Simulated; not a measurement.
# States layer by layer in 2H-WS₂ under 2H-MoS₂

The density of states of 2H-WS₂ under 2H-MoS₂, projected onto the atoms of each layer (PBE-D3(BJ), 54 × 54 k-points in the plane). Symbols along the top name the layers, the dashed line is the valence edge. The brightest or darkest 1 % of values share one colour.

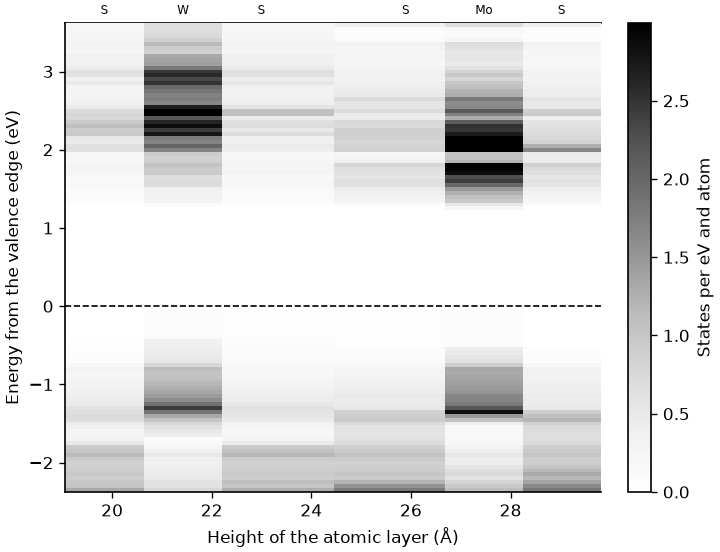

The lower sheet, 2H-WS₂, has hardly any states from −0.6 to 1.5 eV, the upper one, 2H-MoS₂, from −0.6 to 1.3 eV. One pair of edges nearly coincides, so the kind of alignment isn't certain. Spin–orbit coupling is left out. Both sheets share one cell in the plane, so at least one of them is strained.

Unless a measurement is named, the values are calculated.

The run (SCF, bands and DOS, PBE-D3(BJ), MoWS4, 6 atoms, k-mesh 54×54×1, cutoff 420 eV) took 80 s on 8 threads of Arm Neoverse V2, shared host.
